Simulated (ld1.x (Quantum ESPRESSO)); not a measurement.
Input of ld1.x (Quantum ESPRESSO) 7.5:

```
 &input
   title='Ra', zed=88., rel=0, dft='PZ', iswitch=3,
   config='[Rn] 6d0 7s2 7p0',
   nld=3, rlderiv=4.55, eminld=-2.0, emaxld=5.0, deld=0.02
 /
 &inputp
   pseudotype=2, tm=.true., lloc=-1, rcloc=2.55,
   nlcc=.true.,
   file_pseudopw='Ra.UPF', file_wfcaegen='ae.wfc', file_wfcncgen='nc.wfc', file_beta='beta', file_chi='chi'
 /
3
7S  1  0   2.00   0.00  4.20  4.20  0.0
7P  2  1   0.00   0.00  3.40  3.40  0.0
6D  3  2   0.00   0.00  4.20  4.20  0.0
 &test
   configts(1)='6d0 7s2 7p0'
 /
```

Run as:
```bash
ld1.x < Ra.in > Ra.out
```

Functional and relativity: LDA (PZ), non-relativistic.

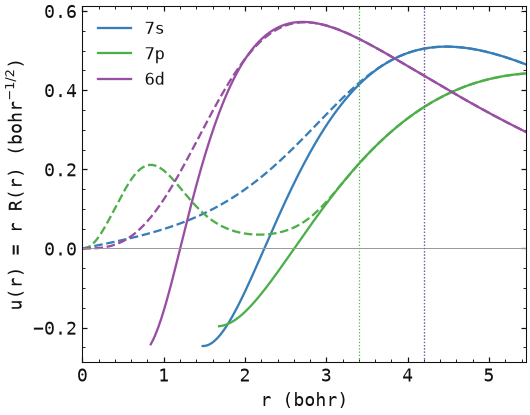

All-electron valence functions (solid) with their pseudo partners (dashed). Dotted lines mark the matching radii. The all-electron curves start outside the innermost oscillations, which aren't drawn.

Pseudo-waves: 7s has no node; 7p has no node; 6d has no node.

- Cutoffs needed: 6 Ry or less and 6 Ry or less (the cutoffs, on a coarse ladder, from which the occupation-weighted sum of valence levels, in a spherical-Bessel basis at the reference potential, stays within 10 and 1 mRy of its value at 400 Ry)
- Ghost test: ghost states below the valence levels: s at -53.0 eV, p at -10.9 eV (spherical-Bessel basis up to 400 Ry, 20 bohr box)
- Largest excitation error: -32 meV (all-electron minus pseudo) for 6d1 7s0 7p0, out of 7 test configurations

The run behind this needed 1.9 s (wall time) on one thread (processor not recorded).
